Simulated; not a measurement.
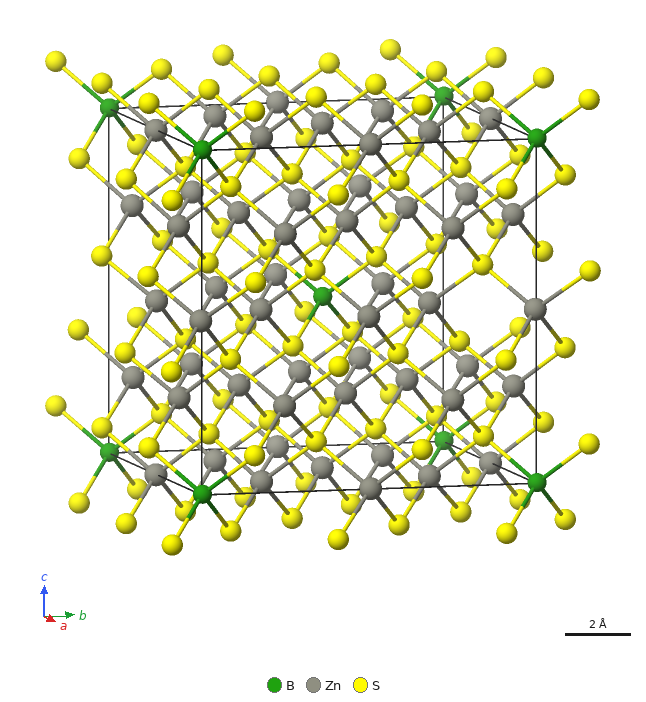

Figure 1. The starting structure (ball-and-stick view of the cell of the calculation, seen slightly off an axis; bonded neighbours outside the cell are drawn too). An atom can appear more than once, as a periodic image. Near neighbours in the periodic cell (some may lie outside the picture): B has 4 S at 2.28 to 2.35 Å; Zn has 4 S at 2.24 to 2.40 Å; S has 1 B at 2.28 to 2.35 Å and 3 Zn at 2.27 to 2.37 Å; S has 4 Zn at 2.24 to 2.40 Å.

## Run report: Zn₃₀B₂S₃₂, geometry relaxation (part 1 of 2)

System: Zn₃₀B₂S₃₂ (defect cell, 64 atoms in the cell).
Method: DFT, PBEsol, PAW, plane waves.

### The program's output
```
Pseudopotentials: kind: paw
Functional definition: PBEsol
  exchange = pbesol_x
  correlation = pbesol_c
Crystal: 64 atoms, lattice volume = 1229.354 Å³
Basis set: ecut = 420 eV, 23871 PW (Γ), exchange–correlation on 144×144×144 points (8 copies of the dense FFT grid, shifted against one another)
Bands: 343, of which v1, the nominal top of the filled ones, is band 279 counted from 1 (278 counted from 0)
Symmetry: 1 space group operations
k-points: 1
Non-local potential: B, projectors of the file, l = 0: 2, l = 1: 2, l = 2: 1
Non-local potential: Zn, projectors of the file, l = 0: 2, l = 1: 2, l = 2: 3, l = 3: 1
Non-local potential: S, projectors of the file, l = 0: 2, l = 1: 2, l = 2: 2
PAW form: soft (Blöchl's): semilocal exchange-correlation on the pseudo side does not see the compensation charge
PAW frozen core: B, regenerated for the run's functional, and the local potential with it (the file was generated under x = pbe(κ = 0.804, μ = 0.2195149727645171), c = pbe(β = 0.06672455060314922))
PAW frozen core: Zn, regenerated for the run's functional, and the local potential with it (the file was generated under x = pbe(κ = 0.804, μ = 0.2195149727645171), c = pbe(β = 0.06672455060314922))
PAW frozen core: S, regenerated for the run's functional, and the local potential with it (the file was generated under x = pbe(κ = 0.804, μ = 0.2195149727645171), c = pbe(β = 0.06672455060314922))
PAW one-centre angular grid: B, 110 points (default); XC on 64 Gauss nodes
PAW one-centre angular grid: Zn, 590 points (default); XC on 64 Gauss nodes
PAW one-centre angular grid: S, 110 points (default); XC on 64 Gauss nodes
Initial density: superposition of atomic densities (neutral atoms: chi_scale 0, normalization atom), corrected by the library's trained network
Initial wavefunctions: pseudopotential atomic-orbital guess
Functional: x = pbesol(κ = 0.804, μ = 0.12345679012345678), c = pbesol(β = 0.046)
SCF iter   1: F=—  HF=-127092.484373 eV  |F-HF|=—  |Δ(HF+E_count)|=         —  Δρ=7.86e-3  dr2=2.38e0  ethr=1.77e-3  ⟨swp⟩=6.0  Hψ=1468  notcnv=0  defer=24
preconditioner: auto → LDOS  [insulator: Δε(μ)=0.049 eV  Ē_g=10.449 eV  σ=0.010 eV  W_gap=0.84  n_scr=256 (ndim 8)  ℏωp=25.0 eV  f_vac=0.020  D(μ)=28.91/eV (n_scr^D=178)  ε∞_Penn≈6.7  β→1.0]
SCF iter   2: F=—  HF=-127092.451258 eV  |F-HF|=—  |Δ(HF+E_count)|=   3.31e-2  Δρ=7.84e-3  dr2=2.24e0  ethr=4.26e-4  ⟨swp⟩=3.0  Hψ=684  notcnv=0  defer=56
SCF iter   3: F=—  HF=-127092.315343 eV  |F-HF|=—  |Δ(HF+E_count)|=   1.36e-1  Δρ=2.69e-3  dr2=1.83e-1  ethr=4.02e-4  ⟨swp⟩=2.0  Hψ=477  notcnv=0  defer=56
SCF iter   4: F=—  HF=-127092.296973 eV  |F-HF|=—  |Δ(HF+E_count)|=   1.84e-2  Δρ=8.63e-4  dr2=2.88e-2  ethr=3.28e-5  ⟨swp⟩=2.0  Hψ=638  notcnv=0  defer=56
SCF iter   5: F=—  HF=-127092.294802 eV  |F-HF|=—  |Δ(HF+E_count)|=   2.17e-3  Δρ=6.16e-4  dr2=1.83e-2  ethr=5.17e-6  ⟨swp⟩=3.0  Hψ=538  notcnv=0  defer=56
SCF iter   6: F=—  HF=-127092.296981 eV  |F-HF|=—  |Δ(HF+E_count)|=   2.18e-3  Δρ=5.74e-4  dr2=1.22e-2  ethr=3.28e-6  ⟨swp⟩=3.0  Hψ=523  notcnv=0  defer=56
SCF iter   7: F=—  HF=-127092.295951 eV  |F-HF|=—  |Δ(HF+E_count)|=   1.03e-3  Δρ=4.96e-4  dr2=9.90e-3  ethr=2.19e-6  ⟨swp⟩=3.0  Hψ=535  notcnv=0  defer=56
SCF iter   8: F=—  HF=-127092.295531 eV  |F-HF|=—  |Δ(HF+E_count)|=   4.20e-4  Δρ=4.50e-4  dr2=6.82e-3  ethr=1.77e-6  ⟨swp⟩=2.0  Hψ=289  notcnv=0  defer=56
SCF iter   9: F=—  HF=-127092.295088 eV  |F-HF|=—  |Δ(HF+E_count)|=   4.43e-4  Δρ=3.67e-4  dr2=4.98e-3  ethr=1.22e-6  ⟨swp⟩=2.0  Hψ=289  notcnv=0  defer=56
SCF iter  10: F=—  HF=-127092.294903 eV  |F-HF|=—  |Δ(HF+E_count)|=   1.86e-4  Δρ=3.39e-4  dr2=3.27e-3  ethr=8.93e-7  ⟨swp⟩=1.0  Hψ=343  notcnv=0  defer=56
SCF iter  11: F=—  HF=-127092.294745 eV  |F-HF|=—  |Δ(HF+E_count)|=   1.58e-4  Δρ=3.13e-4  dr2=2.56e-3  ethr=5.85e-7  ⟨swp⟩=3.0  Hψ=535  notcnv=0  defer=56
SCF iter  12: F=—  HF=-127092.294601 eV  |F-HF|=—  |Δ(HF+E_count)|=   1.44e-4  Δρ=2.83e-4  dr2=1.93e-3  ethr=4.60e-7  ⟨swp⟩=2.0  Hψ=289  notcnv=0  defer=56
SCF iter  13: F=—  HF=-127092.294478 eV  |F-HF|=—  |Δ(HF+E_count)|=   1.24e-4  Δρ=2.45e-4  dr2=1.37e-3  ethr=3.45e-7  ⟨swp⟩=2.0  Hψ=289  notcnv=0  defer=56
SCF iter  14: F=—  HF=-127092.294418 eV  |F-HF|=—  |Δ(HF+E_count)|=   5.98e-5  Δρ=2.21e-4  dr2=1.05e-3  ethr=2.46e-7  ⟨swp⟩=3.0  Hψ=535  notcnv=0  defer=56
SCF iter  15: F=—  HF=-127092.294344 eV  |F-HF|=—  |Δ(HF+E_count)|=   7.40e-5  Δρ=1.88e-4  dr2=7.01e-4  ethr=1.88e-7  ⟨swp⟩=2.0  Hψ=442  notcnv=0  defer=56
SCF iter  16: F=—  HF=-127092.294286 eV  |F-HF|=—  |Δ(HF+E_count)|=   5.79e-5  Δρ=1.51e-4  dr2=4.85e-4  ethr=1.26e-7  ⟨swp⟩=2.0  Hψ=434  notcnv=0  defer=56
SCF iter  17: F=—  HF=-127092.294245 eV  |F-HF|=—  |Δ(HF+E_count)|=   4.07e-5  Δρ=1.29e-4  dr2=3.21e-4  ethr=8.69e-8  ⟨swp⟩=2.0  Hψ=434  notcnv=0  defer=56
SCF iter  18: F=—  HF=-127092.294211 eV  |F-HF|=—  |Δ(HF+E_count)|=   3.45e-5  Δρ=8.85e-5  dr2=1.68e-4  ethr=5.76e-8  ⟨swp⟩=2.0  Hψ=534  notcnv=0  defer=56
SCF iter  19: F=—  HF=-127092.294199 eV  |F-HF|=—  |Δ(HF+E_count)|=   1.12e-5  Δρ=6.33e-5  dr2=1.08e-4  ethr=3.02e-8  ⟨swp⟩=3.0  Hψ=535  notcnv=0  defer=56
SCF iter  20: F=—  HF=-127092.294199 eV  |F-HF|=—  |Δ(HF+E_count)|=   7.14e-7  Δρ=5.63e-5  dr2=7.75e-5  ethr=1.93e-8  ⟨swp⟩=2.0  Hψ=535  notcnv=0  defer=56
relax step   1: F+E_penalty+E_count = -127092.29416806 eV  Δ(F+E_penalty+E_count) = +0.000e0 eV  max|allowed force component| = 9.704e-1 eV/Å  Δτ_max = 0.0000 Å  (25 SCF iters, dr2 threshold 2.25e-5 eV, accepted)
Initial density: handed on by an earlier stage of this run
Initial wavefunctions: those handed on with the density
preconditioner: auto → LDOS  [insulator: Δε(μ)=0.098 eV  Ē_g=10.500 eV  σ=0.010 eV  W_gap=0.99  n_scr=256 (ndim 8)  ℏωp=25.0 eV  f_vac=0.014  D(μ)=2.94/eV (n_scr^D=6)  ε∞_Penn≈6.7  β→1.0]
relax step   2: F+E_penalty+E_count = -127093.54621802 eV  Δ(F+E_penalty+E_count) = -1.252e0 eV  max|allowed force component| = 7.939e-1 eV/Å  Δτ_max = 0.1531 Å  (8 SCF iters, dr2 threshold 5.89e-5 eV, accepted)
preconditioner: auto → Resta (q_TF=auto, 2.392 Å⁻¹)  ε∞=6.7  [insulator: Δε(μ)=0.281 eV  Ē_g=10.498 eV  σ=0.010 eV  W_gap=1.00  n_scr=256 (ndim 8)  ℏωp=25.0 eV  f_vac=0.013  D(μ)=0.00/eV (n_scr^D=0)  ε∞_Penn≈6.7]
relax step   3: F+E_penalty+E_count = -127094.74480472 eV  Δ(F+E_penalty+E_count) = -1.199e0 eV  max|allowed force component| = 4.142e-1 eV/Å  Δτ_max = 0.1949 Å  (7 SCF iters, dr2 threshold 3.94e-5 eV, accepted)
preconditioner: auto → Resta (q_TF=auto, 2.392 Å⁻¹)  ε∞=6.7  [insulator: Δε(μ)=0.298 eV  Ē_g=10.486 eV  σ=0.010 eV  W_gap=1.00  n_scr=256 (ndim 8)  ℏωp=25.0 eV  f_vac=0.011  D(μ)=0.00/eV (n_scr^D=0)  ε∞_Penn≈6.7]
relax step   4: F+E_penalty+E_count = -127094.88602404 eV  Δ(F+E_penalty+E_count) = -1.412e-1 eV  max|allowed force component| = 9.040e-2 eV/Å  Δτ_max = 0.0732 Å  (6 SCF iters, dr2 threshold 4.67e-5 eV, accepted)
preconditioner: auto → Resta (q_TF=auto, 2.392 Å⁻¹)  ε∞=6.7  [insulator: Δε(μ)=0.301 eV  Ē_g=10.491 eV  σ=0.010 eV  W_gap=1.00  n_scr=256 (ndim 8)  ℏωp=25.0 eV  f_vac=0.011  D(μ)=0.00/eV (n_scr^D=0)  ε∞_Penn≈6.7]
SCF 5 converged in 8 iterations: F = -127094.888890 eV  dr2 = 6.01e-8
  greatest PAW one-centre occupation: 0.984 electrons in one spin orbital (limit 2), on the Zn atom at site 16 (counted from 0), in its partial waves of l = 2
relax step   5: F+E_penalty+E_count = -127094.88889011 eV  Δ(F+E_penalty+E_count) = -2.866e-3 eV  max|allowed force component| = 1.103e-1 eV/Å  Δτ_max = 0.0389 Å  (8 SCF iters, accepted)
SCF iter   1: F=—  HF=-127094.901793 eV  |F-HF|=—  |Δ(HF+E_count)|=         —  Δρ=1.07e-3  dr2=7.73e-3  ethr=1.53e-5  ⟨swp⟩=4.0  Hψ=704  notcnv=0  defer=57
preconditioner: auto → Resta (q_TF=auto, 2.392 Å⁻¹)  ε∞=6.7  [insulator: Δε(μ)=0.303 eV  Ē_g=10.486 eV  σ=0.010 eV  W_gap=1.00  n_scr=256 (ndim 8)  ℏωp=25.0 eV  f_vac=0.011  D(μ)=0.00/eV (n_scr^D=0)  ε∞_Penn≈6.7]
SCF iter   2: F=—  HF=-127094.899684 eV  |F-HF|=—  |Δ(HF+E_count)|=   2.11e-3  Δρ=5.35e-4  dr2=1.79e-3  ethr=1.38e-6  ⟨swp⟩=2.0  Hψ=642  notcnv=0  defer=57
SCF iter   3: F=—  HF=-127094.899579 eV  |F-HF|=—  |Δ(HF+E_count)|=   1.05e-4  Δρ=1.02e-4  dr2=1.16e-4  ethr=3.21e-7  ⟨swp⟩=2.0  Hψ=532  notcnv=0  defer=57
SCF iter   4: F=—  HF=-127094.899300 eV  |F-HF|=—  |Δ(HF+E_count)|=   2.80e-4  Δρ=7.11e-5  dr2=5.08e-5  ethr=2.07e-8  ⟨swp⟩=2.0  Hψ=533  notcnv=0  defer=57
SCF iter   5: F=—  HF=-127094.901767 eV  |F-HF|=—  |Δ(HF+E_count)|=   2.47e-3  Δρ=1.19e-5  dr2=3.83e-6  ethr=9.11e-9  ⟨swp⟩=2.0  Hψ=533  notcnv=0  defer=57
SCF iter   6: F=—  HF=-127094.901768 eV  |F-HF|=—  |Δ(HF+E_count)|=   5.43e-7  Δρ=4.75e-6  dr2=4.58e-7  ethr=6.86e-10  ⟨swp⟩=2.0  Hψ=564  notcnv=0  defer=57
SCF iter   7: F=—  HF=-127094.901768 eV  |F-HF|=—  |Δ(HF+E_count)|=   1.77e-7  Δρ=4.00e-6  dr2=1.31e-7  ethr=1.79e-11  ⟨swp⟩=11.0  Hψ=1666  notcnv=0
SCF iter   8: F=-127094.901768 eV  HF=-127094.901768 eV  |F-HF|=1.89e-8  |Δ(HF+E_count)|=   3.92e-8  Δρ=1.45e-6  dr2=2.18e-8  ethr=1.79e-11  ⟨swp⟩=4.0  Hψ=1152  notcnv=0
SCF 6 converged in 8 iterations: F = -127094.901768 eV  dr2 = 2.18e-8
relax step   6: F+E_penalty+E_count = -127094.90176778 eV  Δ(F+E_penalty+E_count) = -1.288e-2 eV  max|allowed force component| = 3.173e-2 eV/Å  Δτ_max = 0.0240 Å  (8 SCF iters, accepted)
SCF iter   1: F=—  HF=-127094.899981 eV  |F-HF|=—  |Δ(HF+E_count)|=         —  Δρ=2.35e-4  dr2=3.94e-4  ethr=8.12e-7  ⟨swp⟩=3.0  Hψ=697  notcnv=0  defer=57
preconditioner: auto → Resta (q_TF=auto, 2.392 Å⁻¹)  ε∞=6.7  [insulator: Δε(μ)=0.300 eV  Ē_g=10.482 eV  σ=0.010 eV  W_gap=1.00  n_scr=256 (ndim 8)  ℏωp=25.0 eV  f_vac=0.011  D(μ)=0.00/eV (n_scr^D=0)  ε∞_Penn≈6.7]
SCF iter   2: F=—  HF=-127094.899912 eV  |F-HF|=—  |Δ(HF+E_count)|=   6.88e-5  Δρ=1.20e-4  dr2=8.69e-5  ethr=7.05e-8  ⟨swp⟩=2.0  Hψ=641  notcnv=0  defer=57
SCF iter   3: F=—  HF=-127094.902349 eV  |F-HF|=—  |Δ(HF+E_count)|=   2.44e-3  Δρ=3.28e-5  dr2=9.68e-6  ethr=1.56e-8  ⟨swp⟩=2.0  Hψ=565  notcnv=0  defer=57
SCF iter   4: F=—  HF=-127094.902347 eV  |F-HF|=—  |Δ(HF+E_count)|=   1.67e-6  Δρ=1.70e-5  dr2=2.76e-6  ethr=1.73e-9  ⟨swp⟩=2.0  Hψ=533  notcnv=0  defer=57
SCF iter   5: F=—  HF=-127094.902346 eV  |F-HF|=—  |Δ(HF+E_count)|=   9.23e-7  Δρ=4.42e-6  dr2=4.64e-7  ethr=4.94e-10  ⟨swp⟩=2.0  Hψ=532  notcnv=0  defer=57
SCF iter   6: F=-127094.902346 eV  HF=-127094.902346 eV  |F-HF|=2.87e-9  |Δ(HF+E_count)|=   9.05e-9  Δρ=1.39e-6  dr2=4.88e-8  ethr=1.79e-11  ⟨swp⟩=9.0  Hψ=1549  notcnv=0
SCF 7 converged in 6 iterations: F = -127094.902346 eV  dr2 = 4.88e-8
relax step   7: F+E_penalty+E_count = -127094.90234609 eV  Δ(F+E_penalty+E_count) = -5.783e-4 eV  max|allowed force component| = 1.213e-2 eV/Å  Δτ_max = 0.0046 Å  (6 SCF iters, accepted)
```

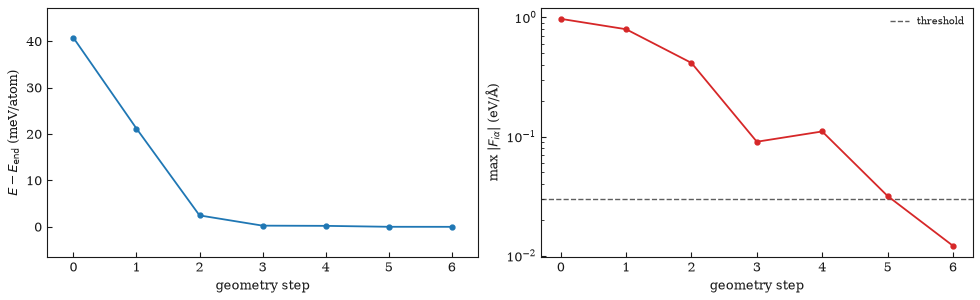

Figure 2. Progress of the relaxation, step by step (the first geometry is step 0 here and step 1 in the log).

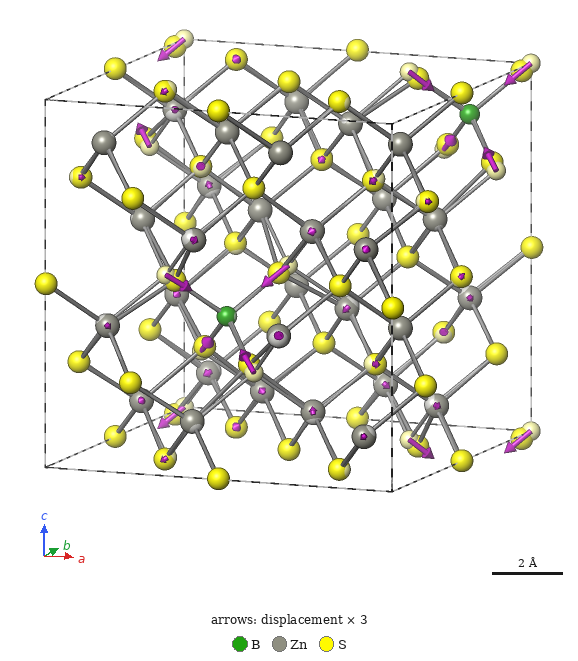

Figure 3. Start (faint) and end (solid) with the displacements as pink arrows, magnified 3 times (ball-and-stick view of the cell of the calculation (origin shifted), seen slightly off an axis). After 6 geometry steps the energy has fallen by 40.8 meV per atom. Largest force component: 0.97 eV/Å at the start, 0.012 eV/Å at the end. S40 moves most: 0.35 Å. By element the largest moves are S 0.35 Å, Zn 0.10 Å, B 0.05 Å. The lattice vectors keep their values. Among the contacts that change: B2–S42 2.346 → 1.989 Å, B1–S60 2.329 → 1.988 Å, B1–S47 2.321 → 1.988 Å, B2–S40 2.312 → 1.994 Å. Among the angles that change: Zn14–S61–Zn23 111.0° → 102.1°, S43–Zn31–S51 107.4° → 115.7°, Zn11–S60–Zn18 109.7° → 102.2°. (Atoms are counted from 1 in the order of the input.)

```
SCF converged after 6 iterations
Free energy (F): -127094.902346 eV
Harris-Foulkes:  -127094.902346 eV  (|F-HF|=2.87e-9)
Internal energy: -127094.902346 eV  (E = F + TS)
E sigma→0 (E₀):  -127094.902346 eV
Entropy (-TS):   -0.000000 eV (-0.000 meV/atom)
Fermi energy:    8.670378 eV
--- Per-component energies (eV) ---
  E_band       = 142.939923
  E_kinetic    = 7442.889945
  E_local      = -61537.833910  (includes V_loc(G=0)·N_el)
  E_nonlocal   = 19401.736112
  E_hartree    = 25664.896748
  E_xc         = -7207.616928
  E_vxc        = -4444.459731  (∫ρ·V_xc dr)
  E_paw        = -72572.451520  (= ΣΔE_a)
  E_vpaw       = -12049.176112  (= ΣTr[D̂ρ^β])
  E_aug_tail   = -0.010727  (compensation charges beyond the density's cutoff)
  E_ewald      = -38312.444513
  E_core_change = 25.932447  (= ΣΔE_core)
  E_smearing   = -0.000000  (= −TS)
  E_closure    = 0.000000  (closes the sum)
  Σ components = -127094.902346   (vs F -127094.902346, Δ=0.00e0)
--- Forces (eV/Å), atoms counted from 1 ---
  atom   1  B     -0.00365403    -0.00430214    -0.00436605
  atom   2  B     -0.00338194    -0.00323094    -0.00141663
  atom   3  Zn     0.00111970     0.00189390    -0.00061674
  atom   4  Zn     0.00080448    -0.00007146    -0.00044259
  atom   5  Zn    -0.00034209    -0.00107975    -0.00041165
  atom   6  Zn    -0.00123434     0.00151285    -0.00037193
  atom   7  Zn    -0.00043251    -0.00173710    -0.00209017
  atom   8  Zn    -0.00020865    -0.00056780    -0.00044191
  atom   9  Zn     0.00102756    -0.00094105    -0.00137741
  atom  10  Zn     0.00064870     0.00105606    -0.00229639
  atom  11  Zn    -0.00157228    -0.00085318    -0.00062522
  atom  12  Zn     0.00322601    -0.00402939     0.00179276
  atom  13  Zn    -0.00061460    -0.00011658     0.00118740
  atom  14  Zn    -0.00159318     0.00263374     0.00134217
  atom  15  Zn     0.00214503     0.00158917    -0.00070573
  atom  16  Zn    -0.00228479    -0.00018041    -0.00047533
  atom  17  Zn    -0.00436270    -0.00166313    -0.00386651
  atom  18  Zn    -0.00150217    -0.00153244     0.00168366
  atom  19  Zn     0.00068217    -0.00149515     0.00222217
  atom  20  Zn     0.00271157     0.00106637    -0.00342203
  atom  21  Zn     0.00101350     0.00002181    -0.00143842
  atom  22  Zn     0.00384965    -0.00178790     0.00135446
  atom  23  Zn    -0.00152473     0.00261781     0.00188745
  atom  24  Zn    -0.00113304     0.00022250    -0.00053177
  atom  25  Zn    -0.00308612     0.00026448     0.00131419
  atom  26  Zn    -0.00108382    -0.00234765     0.00121200
  atom  27  Zn    -0.00026034     0.00118034    -0.00299851
  atom  28  Zn    -0.00239274     0.00297590     0.00310492
  atom  29  Zn    -0.00107661     0.00339828     0.00366175
  atom  30  Zn     0.00246239     0.00072643    -0.00335573
  atom  31  Zn    -0.00079591    -0.00231312     0.00260786
  atom  32  Zn     0.00122425    -0.00303376    -0.00316182
  atom  33  S      0.00144927    -0.00368534    -0.00016274
  atom  34  S     -0.00255136    -0.00206176     0.00574968
  atom  35  S     -0.00289416     0.00719993    -0.00247695
  atom  36  S      0.00896421    -0.00335211    -0.00410915
  atom  37  S      0.00552117    -0.00264254    -0.00215046
  atom  38  S     -0.00409180     0.00770962    -0.00201054
  atom  39  S     -0.00309392    -0.00304149     0.00631426
  atom  40  S     -0.01137684    -0.01045335    -0.00906711
  atom  41  S      0.00275563     0.00330341     0.00601503
  atom  42  S      0.00880280     0.01213230    -0.01115792
  atom  43  S     -0.00222625     0.00086972     0.00096159
  atom  44  S      0.00013030    -0.00427747     0.00096435
  atom  45  S      0.00093763    -0.00250491    -0.00000075
  atom  46  S     -0.00443857     0.00112154     0.00005129
  atom  47  S      0.00371798     0.00014551    -0.00628033
  atom  48  S      0.00233943     0.00248666     0.00571694
  atom  49  S      0.00407220     0.00714164     0.00439118
  atom  50  S     -0.00385918     0.00015218     0.00114402
  atom  51  S      0.00713739    -0.01077295     0.01023702
  atom  52  S      0.00087246     0.00106061    -0.00481010
  atom  53  S      0.00122158    -0.00105980    -0.00320802
  atom  54  S      0.00245532    -0.00693062    -0.00086675
  atom  55  S     -0.00456629    -0.00086768     0.00078312
  atom  56  S      0.00371232     0.00509850     0.00297591
```

Cost: the PBEsol relaxation behind this (64 atoms in its input) took 11 s of wall time on one NVIDIA H100 GPU, with 4 threads of AMD EPYC 7R13. Command: `dft run in.yaml --threads 4 --pin off --max-ram 42750MiB --runs-dir r --events-out ev --progress --plain --backend cuda --devices 0, --max-vram 37GiB`. The host was shared, and the program was a development build.
